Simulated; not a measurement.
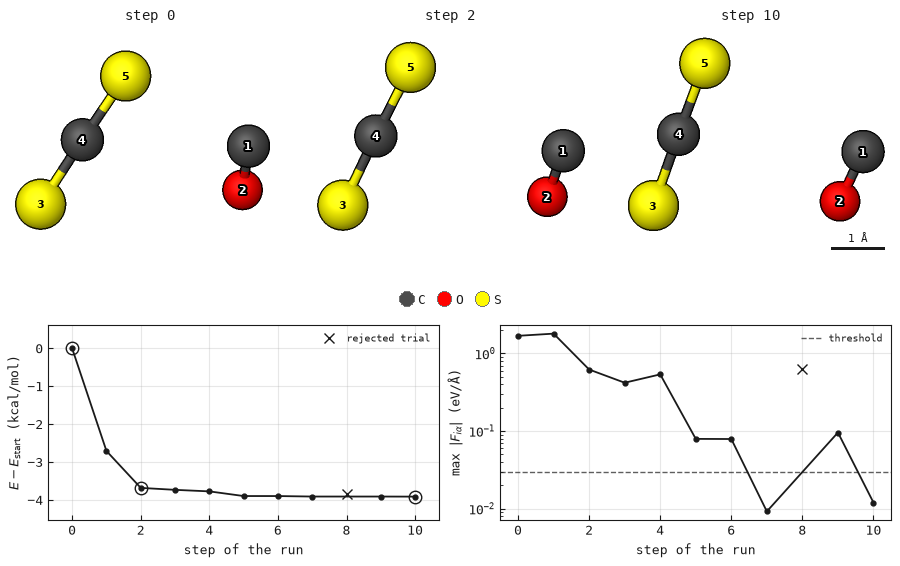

Frames of a relaxation of C₂S₂O (coarse preliminary run), marked on the history of the run. The picture is a ball-and-stick view, seen at a tilt.

All numbers below come from RKS PBE-D4/def2-SVP. Settings: force threshold 0.03 eV/Å; at most 250 steps.

> Describe the path.

Over 9 accepted moves (10 points after the start) the energy falls by 3.91 kcal/mol. Largest force component: 1.7 eV/Å at the start, 0.012 eV/Å at the end. The line search rejected the trial step at point 8 of the run, counted from 0. The forces were under the threshold at step 7 (counted from 0), but the run went on from there. S5 moves most after the best rigid fit: 0.50 Å. Largest moves by element: S 0.50 Å, C 0.37 Å, O 0.24 Å. Some distances before and after: C1–S5 2.738 → 3.556 Å, C4–S5 1.552 → 1.570 Å, C1–O2 1.131 → 1.142 Å. From step 0 to 2: S5 moves most (0.35 Å), energy −3.68 kcal/mol. From step 2 to 10: S3 moves most (0.21 Å), energy −0.23 kcal/mol.

| step | E − E(0), kcal/mol | largest force component, eV/Å | note |
| --- | --- | --- | --- |
| 0 | 0.00 | 1.6899 |  |
| 1 | -2.71 | 1.8026 |  |
| 2 | -3.68 | 0.6210 |  |
| 3 | -3.73 | 0.4199 |  |
| 4 | -3.77 | 0.5380 |  |
| 5 | -3.89 | 0.0793 |  |
| 6 | -3.89 | 0.0790 |  |
| 7 | -3.91 | 0.0092 |  |
| 8 | -3.85 | 0.6386 | rejected |
| 9 | -3.91 | 0.0958 |  |
| 10 | -3.91 | 0.0120 |  |

Limits of the set-up: the start holds two separate molecules, 2.7 Å apart at their closest, whose relative position is a soft coordinate.

The run behind this (5 atoms in its input) took 4.2 s on 4 threads of Intel Xeon Platinum 8488C. Launch command: `dft run in.yaml --threads 4 --pin off --events-out ev --progress --plain --max-ram 9574MiB`. The host was shared, so the time is rough. The program was a development build.
